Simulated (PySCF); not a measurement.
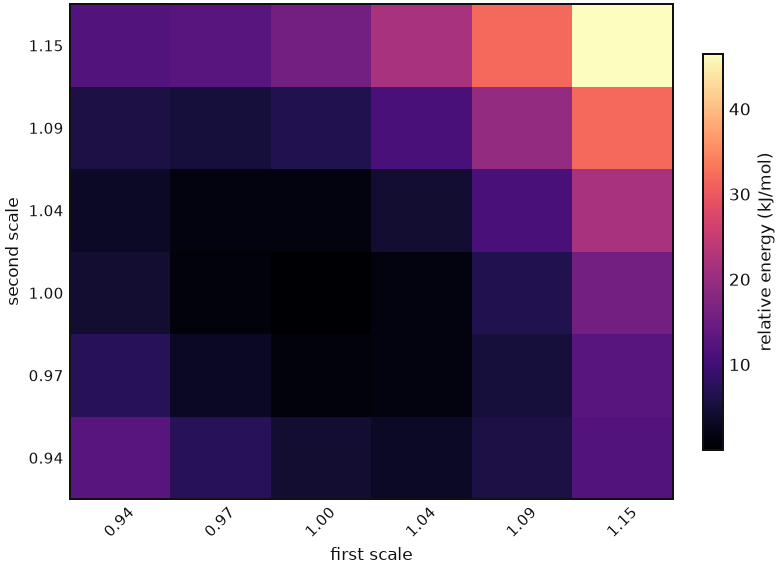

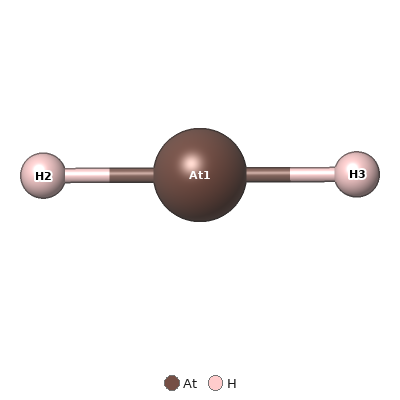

Energy landscape of AtH₂⁻, singlet, rigid, from a minimum of the shape that electron-pair counting expects: bond 1-2 scaled first, bond 1-3 second (atom 1 is the central atom; scales multiply the bond lengths of the minimum). PBE0/def2-TZVPD (ECP) with PySCF, restricted determinant, no spin-orbit coupling; energies count from the minimum, which needn't lie on the grid. The map is drawn from 6 × 6 computed points.

How does the best value of the first coordinate follow the second?

Answer. It shrinks from 1.033 to 0.945 as the second goes from 0.94 to 1.15 (from a spline through the points).

Which computed point is the lowest, and which the highest?

Answer. Lowest at 1.00 and 1.00 (0 kJ/mol), highest at 1.15 and 1.15 (46 kJ/mol).

Caveats: spin-orbit coupling is left out, and with At it can shift these values.

Time and hardware: one of the runs behind this, made with PySCF (3 atoms in its input), took 20 s of wall time on 4 threads (processor not recorded).
